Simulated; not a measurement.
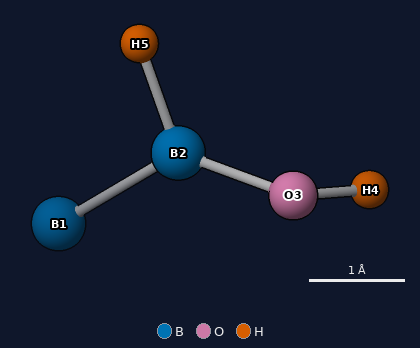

*The starting structure (ball-and-stick view, seen at a tilt; atoms are numbered from 1 in the order of the input).*

# B2H2O: molecular dynamics (part 1 of 3)

The run: molecular dynamics of B2H2O. Method and program: UKS PBE-D4/def2-SVP.

It belongs to a series of runs on one base structure; here: dynamics from the highest image of the converged band. Figures and captions count atoms from 1; the log counts them from 0 in places.

The input
```yaml
crystal:
  periodic: [false, false, false]
  atoms:
    - { symbol: B, position_ang: [-0.279865, 1.583754, -0.971741] }
    - { symbol: B, position_ang: [0.121385, 0.298802, 0.04831] }
    - { symbol: O, position_ang: [-0.569057, -0.799919, 0.477339] }
    - { symbol: H, position_ang: [-0.543149, -1.641421, -0.000969] }
    - { symbol: H, position_ang: [1.270688, 0.558783, 0.447061] }
magnetization:
  spin_polarized: true
basis:
  gaussian: { orbitals: def2-SVP }
hamiltonian:
  xc: pbe
  dispersion: d4
md:
  timestep: 0.5
  n_steps: 200
  ensemble: nve
  temperature: 100.0
  initial_velocities: maxwell_boltzmann
  seed: 3520
```

Machine: 1 thread of Intel Xeon (Sapphire Rapids), 176 GiB of memory available, shared host.

Launched with:
```bash
dft run input.yaml --threads 1 --pin off --max-ram 2048MiB --backend cpu --events-out ev --progress --plain --runs-dir out
```

The program's output
```
Engine: dft, x86_64-unknown-linux-gnu
Functional definition: PBE
  parameter kappa = 0.804
  parameter beta = 0.06672455060314922
  exchange = pbe_x(kappa = kappa, mu = beta*pi^2/3)
  correlation = pbe_c(beta = beta)
567 factors; their error is unknown
mean field evaluation 1: about -3415.9767 eV, gradient 3.3e1 eV
mean field evaluation 2: about -3368.2757 eV, gradient 1.0e2 eV
mean field evaluation 4: about -3417.7500 eV, gradient 1.7e1 eV
mean field evaluation 8: about -3420.2191 eV, gradient 2.5e0 eV
mean field evaluation 16: about -3420.2453 eV, gradient 9.7e-3 eV
mean field evaluation 32: about -3420.8320 eV, gradient 5.0e-5 eV
mean field evaluation 64: about -3420.7635 eV, gradient 2.9e-1 eV
mean field -3420.83201552 eV, -125.7132578471 hartree, gradient 2.4e-7 eV, S^2 0.925410; 11 other end points of the search recorded, 0 dependent functions left out
the calculation of the forces begins
reference -3420.83204473 eV, -125.7132589205 hartree; 10, 10 occupied and 42, 42 virtual orbitals, 567 factors
md step     0: t =     0.00 fs  T =   100.0 K  F+E_penalty+E_count = -3420.89176759 eV  E_kin = 0.038778 eV  conserved = -3420.85298959 eV  (290 SCF iters)
these checks for a lower state are left out or cut short: starts, cluster_reference, orbital_swaps, neighbouring_geometries, increment
567 factors; their error is unknown
mean field evaluation 96: about -3420.8293 eV, gradient 4.1e-5 eV
mean field -3420.82933934 eV, -125.7131594994 hartree, gradient 8.3e-6 eV, S^2 0.925969; 0 other end points of the search recorded, 0 dependent functions left out
the calculation of the forces begins
reference -3420.82936853 eV, -125.7131605719 hartree; 10, 10 occupied and 42, 42 virtual orbitals, 567 factors
md step     1: t =     0.50 fs  T =    93.3 K  F+E_penalty+E_count = -3420.88910383 eV  E_kin = 0.036174 eV  conserved = -3420.85292949 eV  (45 SCF iters)
[... from here on the SCF iterations and repeated set-up lines of each step are left out, up to the last step ...]
md step     2: t =     1.00 fs  T =    76.8 K  F+E_penalty+E_count = -3420.88252122 eV  E_kin = 0.029797 eV  conserved = -3420.85272378 eV  (59 SCF iters)
md step     3: t =     1.50 fs  T =    58.8 K  F+E_penalty+E_count = -3420.87527372 eV  E_kin = 0.022795 eV  conserved = -3420.85247884 eV  (57 SCF iters)
md step     4: t =     2.00 fs  T =    48.5 K  F+E_penalty+E_count = -3420.87113757 eV  E_kin = 0.018788 eV  conserved = -3420.85234949 eV  (86 SCF iters)
md step     5: t =     2.50 fs  T =    50.7 K  F+E_penalty+E_count = -3420.87208734 eV  E_kin = 0.019664 eV  conserved = -3420.85242360 eV  (51 SCF iters)
md step     6: t =     3.00 fs  T =    62.8 K  F+E_penalty+E_count = -3420.87699577 eV  E_kin = 0.024348 eV  conserved = -3420.85264801 eV  (56 SCF iters)
md step     7: t =     3.50 fs  T =    76.2 K  F+E_penalty+E_count = -3420.88242023 eV  E_kin = 0.029546 eV  conserved = -3420.85287405 eV  (56 SCF iters)
md step     8: t =     4.00 fs  T =    82.1 K  F+E_penalty+E_count = -3420.88482568 eV  E_kin = 0.031852 eV  conserved = -3420.85297334 eV  (57 SCF iters)
md step     9: t =     4.50 fs  T =    76.5 K  F+E_penalty+E_count = -3420.88256078 eV  E_kin = 0.029649 eV  conserved = -3420.85291222 eV  (56 SCF iters)
md step    10: t =     5.00 fs  T =    61.1 K  F+E_penalty+E_count = -3420.87644577 eV  E_kin = 0.023703 eV  conserved = -3420.85274282 eV  (55 SCF iters)
md step    11: t =     5.50 fs  T =    42.5 K  F+E_penalty+E_count = -3420.86903153 eV  E_kin = 0.016480 eV  conserved = -3420.85255177 eV  (56 SCF iters)
md step    12: t =     6.00 fs  T =    28.0 K  F+E_penalty+E_count = -3420.86326883 eV  E_kin = 0.010853 eV  conserved = -3420.85241588 eV  (100 SCF iters)
md step    13: t =     6.50 fs  T =    23.0 K  F+E_penalty+E_count = -3420.86128291 eV  E_kin = 0.008902 eV  conserved = -3420.85238122 eV  (89 SCF iters)
md step    14: t =     7.00 fs  T =    28.8 K  F+E_penalty+E_count = -3420.86361828 eV  E_kin = 0.011160 eV  conserved = -3420.85245825 eV  (54 SCF iters)
md step    15: t =     7.50 fs  T =    42.4 K  F+E_penalty+E_count = -3420.86906686 eV  E_kin = 0.016446 eV  conserved = -3420.85262101 eV  (56 SCF iters)
md step    16: t =     8.00 fs  T =    57.5 K  F+E_penalty+E_count = -3420.87509611 eV  E_kin = 0.022287 eV  conserved = -3420.85280869 eV  (55 SCF iters)
md step    17: t =     8.50 fs  T =    66.8 K  F+E_penalty+E_count = -3420.87883466 eV  E_kin = 0.025899 eV  conserved = -3420.85293585 eV  (56 SCF iters)
md step    18: t =     9.00 fs  T =    65.7 K  F+E_penalty+E_count = -3420.87841427 eV  E_kin = 0.025491 eV  conserved = -3420.85292368 eV  (55 SCF iters)
md step    19: t =     9.50 fs  T =    55.2 K  F+E_penalty+E_count = -3420.87415115 eV  E_kin = 0.021399 eV  conserved = -3420.85275222 eV  (56 SCF iters)
md step    20: t =    10.00 fs  T =    42.0 K  F+E_penalty+E_count = -3420.86877789 eV  E_kin = 0.016277 eV  conserved = -3420.85250103 eV  (56 SCF iters)
md step    21: t =    10.50 fs  T =    35.7 K  F+E_penalty+E_count = -3420.86617337 eV  E_kin = 0.013850 eV  conserved = -3420.85232317 eV  (57 SCF iters)
md step    22: t =    11.00 fs  T =    43.1 K  F+E_penalty+E_count = -3420.86904782 eV  E_kin = 0.016708 eV  conserved = -3420.85233986 eV  (54 SCF iters)
md step    23: t =    11.50 fs  T =    63.5 K  F+E_penalty+E_count = -3420.87714746 eV  E_kin = 0.024607 eV  conserved = -3420.85254017 eV  (55 SCF iters)
md step    24: t =    12.00 fs  T =    89.3 K  F+E_penalty+E_count = -3420.88741914 eV  E_kin = 0.034629 eV  conserved = -3420.85279036 eV  (56 SCF iters)
md step    25: t =    12.50 fs  T =   111.0 K  F+E_penalty+E_count = -3420.89599967 eV  E_kin = 0.043057 eV  conserved = -3420.85294267 eV  (57 SCF iters)
md step    26: t =    13.00 fs  T =   122.6 K  F+E_penalty+E_count = -3420.90046251 eV  E_kin = 0.047530 eV  conserved = -3420.85293207 eV  (57 SCF iters)
md step    27: t =    13.50 fs  T =   124.0 K  F+E_penalty+E_count = -3420.90087224 eV  E_kin = 0.048082 eV  conserved = -3420.85278979 eV  (45 SCF iters)
md step    28: t =    14.00 fs  T =   120.6 K  F+E_penalty+E_count = -3420.89937347 eV  E_kin = 0.046776 eV  conserved = -3420.85259760 eV  (56 SCF iters)
md step    29: t =    14.50 fs  T =   119.9 K  F+E_penalty+E_count = -3420.89895129 eV  E_kin = 0.046514 eV  conserved = -3420.85243755 eV  (56 SCF iters)
md step    30: t =    15.00 fs  T =   128.3 K  F+E_penalty+E_count = -3420.90213082 eV  E_kin = 0.049766 eV  conserved = -3420.85236458 eV  (43 SCF iters)
md step    31: t =    15.50 fs  T =   148.7 K  F+E_penalty+E_count = -3420.91007776 eV  E_kin = 0.057679 eV  conserved = -3420.85239869 eV  (43 SCF iters)
md step    32: t =    16.00 fs  T =   179.8 K  F+E_penalty+E_count = -3420.92225969 eV  E_kin = 0.069735 eV  conserved = -3420.85252462 eV  (42 SCF iters)
md step    33: t =    16.50 fs  T =   216.6 K  F+E_penalty+E_count = -3420.93668670 eV  E_kin = 0.083993 eV  conserved = -3420.85269393 eV  (42 SCF iters)
md step    34: t =    17.00 fs  T =   252.4 K  F+E_penalty+E_count = -3420.95069332 eV  E_kin = 0.097862 eV  conserved = -3420.85283179 eV  (41 SCF iters)
md step    35: t =    17.50 fs  T =   281.8 K  F+E_penalty+E_count = -3420.96212042 eV  E_kin = 0.109260 eV  conserved = -3420.85285993 eV  (43 SCF iters)
md step    36: t =    18.00 fs  T =   303.7 K  F+E_penalty+E_count = -3420.97051151 eV  E_kin = 0.117772 eV  conserved = -3420.85273990 eV  (43 SCF iters)
md step    37: t =    18.50 fs  T =   322.7 K  F+E_penalty+E_count = -3420.97765840 eV  E_kin = 0.125141 eV  conserved = -3420.85251738 eV  (41 SCF iters, 3 dispersion substeps)
md step    38: t =    19.00 fs  T =   347.0 K  F+E_penalty+E_count = -3420.98687198 eV  E_kin = 0.134551 eV  conserved = -3420.85232064 eV  (41 SCF iters, 3 dispersion substeps)
md step    39: t =    19.50 fs  T =   383.7 K  F+E_penalty+E_count = -3421.00106553 eV  E_kin = 0.148782 eV  conserved = -3420.85228354 eV  (41 SCF iters, 3 dispersion substeps)
md step    40: t =    20.00 fs  T =   434.2 K  F+E_penalty+E_count = -3421.02080821 eV  E_kin = 0.168367 eV  conserved = -3420.85244125 eV  (41 SCF iters, 3 dispersion substeps)
md step    41: t =    20.50 fs  T =   492.9 K  F+E_penalty+E_count = -3421.04383602 eV  E_kin = 0.191135 eV  conserved = -3420.85270069 eV  (40 SCF iters, 3 dispersion substeps)
md step    42: t =    21.00 fs  T =   550.6 K  F+E_penalty+E_count = -3421.06643064 eV  E_kin = 0.213514 eV  conserved = -3420.85291669 eV  (40 SCF iters, 3 dispersion substeps)
md step    43: t =    21.50 fs  T =   599.8 K  F+E_penalty+E_count = -3421.08557449 eV  E_kin = 0.232581 eV  conserved = -3420.85299390 eV  (39 SCF iters, 3 dispersion substeps)
md step    44: t =    22.00 fs  T =   638.2 K  F+E_penalty+E_count = -3421.10039277 eV  E_kin = 0.247465 eV  conserved = -3420.85292814 eV  (40 SCF iters, 3 dispersion substeps)
md step    45: t =    22.50 fs  T =   669.1 K  F+E_penalty+E_count = -3421.11223899 eV  E_kin = 0.259460 eV  conserved = -3420.85277933 eV  (39 SCF iters, 3 dispersion substeps)
md step    46: t =    23.00 fs  T =   699.2 K  F+E_penalty+E_count = -3421.12377860 eV  E_kin = 0.271155 eV  conserved = -3420.85262363 eV  (38 SCF iters, 3 dispersion substeps)
md step    47: t =    23.50 fs  T =   735.6 K  F+E_penalty+E_count = -3421.13777942 eV  E_kin = 0.285259 eV  conserved = -3420.85252091 eV  (38 SCF iters, 3 dispersion substeps)
md step    48: t =    24.00 fs  T =   783.0 K  F+E_penalty+E_count = -3421.15612800 eV  E_kin = 0.303625 eV  conserved = -3420.85250320 eV  (38 SCF iters, 3 dispersion substeps)
md step    49: t =    24.50 fs  T =   842.5 K  F+E_penalty+E_count = -3421.17927876 eV  E_kin = 0.326703 eV  conserved = -3420.85257539 eV  (36 SCF iters, 3 dispersion substeps)
md step    50: t =    25.00 fs  T =   911.4 K  F+E_penalty+E_count = -3421.20614858 eV  E_kin = 0.353430 eV  conserved = -3420.85271852 eV  (36 SCF iters, 3 dispersion substeps)
md step    51: t =    25.50 fs  T =   983.8 K  F+E_penalty+E_count = -3421.23441011 eV  E_kin = 0.381517 eV  conserved = -3420.85289289 eV  (36 SCF iters, 3 dispersion substeps)
md step    52: t =    26.00 fs  T =  1052.4 K  F+E_penalty+E_count = -3421.26112502 eV  E_kin = 0.408080 eV  conserved = -3420.85304467 eV  (36 SCF iters, 3 dispersion substeps)
md step    53: t =    26.50 fs  T =  1110.1 K  F+E_penalty+E_count = -3421.28360232 eV  E_kin = 0.430481 eV  conserved = -3420.85312100 eV  (36 SCF iters, 3 dispersion substeps)
md step    54: t =    27.00 fs  T =  1153.1 K  F+E_penalty+E_count = -3421.30023685 eV  E_kin = 0.447141 eV  conserved = -3420.85309568 eV  (36 SCF iters, 3 dispersion substeps)
md step    55: t =    27.50 fs  T =  1181.0 K  F+E_penalty+E_count = -3421.31094510 eV  E_kin = 0.457953 eV  conserved = -3420.85299244 eV  (37 SCF iters, 3 dispersion substeps)
md step    56: t =    28.00 fs  T =  1196.5 K  F+E_penalty+E_count = -3421.31686646 eV  E_kin = 0.463984 eV  conserved = -3420.85288280 eV  (37 SCF iters, 3 dispersion substeps)
md step    57: t =    28.50 fs  T =  1203.1 K  F+E_penalty+E_count = -3421.31937473 eV  E_kin = 0.466529 eV  conserved = -3420.85284557 eV  (37 SCF iters, 3 dispersion substeps)
md step    58: t =    29.00 fs  T =  1201.9 K  F+E_penalty+E_count = -3421.31898498 eV  E_kin = 0.466075 eV  conserved = -3420.85290988 eV  (37 SCF iters, 3 dispersion substeps)
md step    59: t =    29.50 fs  T =  1191.2 K  F+E_penalty+E_count = -3421.31494546 eV  E_kin = 0.461913 eV  conserved = -3420.85303282 eV  (37 SCF iters, 3 dispersion substeps)
md step    60: t =    30.00 fs  T =  1167.4 K  F+E_penalty+E_count = -3421.30582744 eV  E_kin = 0.452695 eV  conserved = -3420.85313284 eV  (36 SCF iters, 3 dispersion substeps)
md step    61: t =    30.50 fs  T =  1128.2 K  F+E_penalty+E_count = -3421.29065449 eV  E_kin = 0.437508 eV  conserved = -3420.85314618 eV  (36 SCF iters, 3 dispersion substeps)
md step    62: t =    31.00 fs  T =  1074.6 K  F+E_penalty+E_count = -3421.26977984 eV  E_kin = 0.416720 eV  conserved = -3420.85305955 eV  (36 SCF iters, 3 dispersion substeps)
md step    63: t =    31.50 fs  T =  1011.2 K  F+E_penalty+E_count = -3421.24503726 eV  E_kin = 0.392132 eV  conserved = -3420.85290509 eV  (37 SCF iters, 3 dispersion substeps)
md step    64: t =    32.00 fs  T =   945.1 K  F+E_penalty+E_count = -3421.21922420 eV  E_kin = 0.366489 eV  conserved = -3420.85273501 eV  (38 SCF iters, 3 dispersion substeps)
md step    65: t =    32.50 fs  T =   883.7 K  F+E_penalty+E_count = -3421.19527813 eV  E_kin = 0.342680 eV  conserved = -3420.85259831 eV  (37 SCF iters, 3 dispersion substeps)
md step    66: t =    33.00 fs  T =   832.9 K  F+E_penalty+E_count = -3421.17549744 eV  E_kin = 0.322969 eV  conserved = -3420.85252831 eV  (38 SCF iters, 3 dispersion substeps)
md step    67: t =    33.50 fs  T =   795.5 K  F+E_penalty+E_count = -3421.16100898 eV  E_kin = 0.308470 eV  conserved = -3420.85253857 eV  (38 SCF iters, 3 dispersion substeps)
md step    68: t =    34.00 fs  T =   770.9 K  F+E_penalty+E_count = -3421.15155736 eV  E_kin = 0.298936 eV  conserved = -3420.85262179 eV  (38 SCF iters, 3 dispersion substeps)
md step    69: t =    34.50 fs  T =   755.3 K  F+E_penalty+E_count = -3421.14563962 eV  E_kin = 0.292891 eV  conserved = -3420.85274905 eV  (37 SCF iters, 3 dispersion substeps)
md step    70: t =    35.00 fs  T =   743.0 K  F+E_penalty+E_count = -3421.14099292 eV  E_kin = 0.288122 eV  conserved = -3420.85287130 eV  (37 SCF iters, 3 dispersion substeps)
md step    71: t =    35.50 fs  T =   728.4 K  F+E_penalty+E_count = -3421.13539668 eV  E_kin = 0.282468 eV  conserved = -3420.85292901 eV  (38 SCF iters, 3 dispersion substeps)
md step    72: t =    36.00 fs  T =   708.5 K  F+E_penalty+E_count = -3421.12761866 eV  E_kin = 0.274742 eV  conserved = -3420.85287626 eV  (39 SCF iters, 3 dispersion substeps)
md step    73: t =    36.50 fs  T =   684.4 K  F+E_penalty+E_count = -3421.11812699 eV  E_kin = 0.265413 eV  conserved = -3420.85271416 eV  (36 SCF iters, 3 dispersion substeps)
md step    74: t =    37.00 fs  T =   661.6 K  F+E_penalty+E_count = -3421.10907282 eV  E_kin = 0.256562 eV  conserved = -3420.85251055 eV  (40 SCF iters, 3 dispersion substeps)
md step    75: t =    37.50 fs  T =   647.0 K  F+E_penalty+E_count = -3421.10327787 eV  E_kin = 0.250902 eV  conserved = -3420.85237548 eV  (40 SCF iters, 3 dispersion substeps)
md step    76: t =    38.00 fs  T =   645.3 K  F+E_penalty+E_count = -3421.10261768 eV  E_kin = 0.250227 eV  conserved = -3420.85239106 eV  (40 SCF iters, 3 dispersion substeps)
md step    77: t =    38.50 fs  T =   655.7 K  F+E_penalty+E_count = -3421.10682223 eV  E_kin = 0.254273 eV  conserved = -3420.85254943 eV  (40 SCF iters, 3 dispersion substeps)
md step    78: t =    39.00 fs  T =   672.6 K  F+E_penalty+E_count = -3421.11358310 eV  E_kin = 0.260825 eV  conserved = -3420.85275770 eV  (41 SCF iters, 3 dispersion substeps)
md step    79: t =    39.50 fs  T =   688.5 K  F+E_penalty+E_count = -3421.11989520 eV  E_kin = 0.266989 eV  conserved = -3420.85290654 eV  (41 SCF iters, 3 dispersion substeps)
md step    80: t =    40.00 fs  T =   698.1 K  F+E_penalty+E_count = -3421.12366150 eV  E_kin = 0.270724 eV  conserved = -3420.85293703 eV  (41 SCF iters, 3 dispersion substeps)
md step    81: t =    40.50 fs  T =   700.7 K  F+E_penalty+E_count = -3421.12457918 eV  E_kin = 0.271721 eV  conserved = -3420.85285861 eV  (42 SCF iters, 3 dispersion substeps)
md step    82: t =    41.00 fs  T =   699.6 K  F+E_penalty+E_count = -3421.12400762 eV  E_kin = 0.271283 eV  conserved = -3420.85272474 eV  (41 SCF iters, 3 dispersion substeps)
md step    83: t =    41.50 fs  T =   700.3 K  F+E_penalty+E_count = -3421.12414901 eV  E_kin = 0.271550 eV  conserved = -3420.85259887 eV  (40 SCF iters, 3 dispersion substeps)
md step    84: t =    42.00 fs  T =   707.9 K  F+E_penalty+E_count = -3421.12705154 eV  E_kin = 0.274520 eV  conserved = -3420.85253104 eV  (40 SCF iters, 3 dispersion substeps)
md step    85: t =    42.50 fs  T =   725.3 K  F+E_penalty+E_count = -3421.13380549 eV  E_kin = 0.281257 eV  conserved = -3420.85254833 eV  (40 SCF iters, 3 dispersion substeps)
md step    86: t =    43.00 fs  T =   751.6 K  F+E_penalty+E_count = -3421.14410276 eV  E_kin = 0.291450 eV  conserved = -3420.85265258 eV  (41 SCF iters, 3 dispersion substeps)
md step    87: t =    43.50 fs  T =   782.4 K  F+E_penalty+E_count = -3421.15621717 eV  E_kin = 0.303399 eV  conserved = -3420.85281859 eV  (42 SCF iters, 3 dispersion substeps)
md step    88: t =    44.00 fs  T =   810.9 K  F+E_penalty+E_count = -3421.16743029 eV  E_kin = 0.314437 eV  conserved = -3420.85299376 eV  (41 SCF iters, 3 dispersion substeps)
md step    89: t =    44.50 fs  T =   829.8 K  F+E_penalty+E_count = -3421.17488811 eV  E_kin = 0.321781 eV  conserved = -3420.85310679 eV  (40 SCF iters, 3 dispersion substeps)
md step    90: t =    45.00 fs  T =   834.6 K  F+E_penalty+E_count = -3421.17673020 eV  E_kin = 0.323637 eV  conserved = -3420.85309296 eV  (40 SCF iters, 3 dispersion substeps)
md step    91: t =    45.50 fs  T =   825.6 K  F+E_penalty+E_count = -3421.17307360 eV  E_kin = 0.320136 eV  conserved = -3420.85293719 eV  (41 SCF iters, 3 dispersion substeps)
md step    92: t =    46.00 fs  T =   808.5 K  F+E_penalty+E_count = -3421.16620826 eV  E_kin = 0.313501 eV  conserved = -3420.85270686 eV  (40 SCF iters, 3 dispersion substeps)
md step    93: t =    46.50 fs  T =   791.7 K  F+E_penalty+E_count = -3421.15954952 eV  E_kin = 0.307017 eV  conserved = -3420.85253203 eV  (39 SCF iters, 3 dispersion substeps)
md step    94: t =    47.00 fs  T =   781.8 K  F+E_penalty+E_count = -3421.15569253 eV  E_kin = 0.303172 eV  conserved = -3420.85252044 eV  (39 SCF iters, 3 dispersion substeps)
md step    95: t =    47.50 fs  T =   779.2 K  F+E_penalty+E_count = -3421.15482388 eV  E_kin = 0.302152 eV  conserved = -3420.85267190 eV  (40 SCF iters, 3 dispersion substeps)
md step    96: t =    48.00 fs  T =   778.4 K  F+E_penalty+E_count = -3421.15471451 eV  E_kin = 0.301836 eV  conserved = -3420.85287873 eV  (40 SCF iters, 3 dispersion substeps)
md step    97: t =    48.50 fs  T =   771.8 K  F+E_penalty+E_count = -3421.15229357 eV  E_kin = 0.299282 eV  conserved = -3420.85301177 eV  (41 SCF iters, 3 dispersion substeps)
md step    98: t =    49.00 fs  T =   754.5 K  F+E_penalty+E_count = -3421.14557557 eV  E_kin = 0.292570 eV  conserved = -3420.85300572 eV  (39 SCF iters, 3 dispersion substeps)
md step    99: t =    49.50 fs  T =   726.7 K  F+E_penalty+E_count = -3421.13467918 eV  E_kin = 0.281800 eV  conserved = -3420.85287922 eV  (38 SCF iters, 3 dispersion substeps)
md step   100: t =    50.00 fs  T =   693.4 K  F+E_penalty+E_count = -3421.12158821 eV  E_kin = 0.268887 eV  conserved = -3420.85270080 eV  (38 SCF iters, 3 dispersion substeps)
md step   101: t =    50.50 fs  T =   661.6 K  F+E_penalty+E_count = -3421.10911853 eV  E_kin = 0.256574 eV  conserved = -3420.85254493 eV  (39 SCF iters, 3 dispersion substeps)
md step   102: t =    51.00 fs  T =   637.7 K  F+E_penalty+E_count = -3421.09974797 eV  E_kin = 0.247283 eV  conserved = -3420.85246545 eV  (39 SCF iters, 3 dispersion substeps)
md step   103: t =    51.50 fs  T =   624.7 K  F+E_penalty+E_count = -3421.09474722 eV  E_kin = 0.242261 eV  conserved = -3420.85248655 eV  (40 SCF iters, 3 dispersion substeps)
md step   104: t =    52.00 fs  T =   622.0 K  F+E_penalty+E_count = -3421.09378764 eV  E_kin = 0.241187 eV  conserved = -3420.85260058 eV  (40 SCF iters, 3 dispersion substeps)
```

Timing: the PBE-D4/def2-SVP dynamics run behind this (5 atoms in its input) took 4.9 min on one thread of Intel Xeon Platinum 8488C (Sapphire Rapids). The machine was shared with other jobs. The program was a development build.
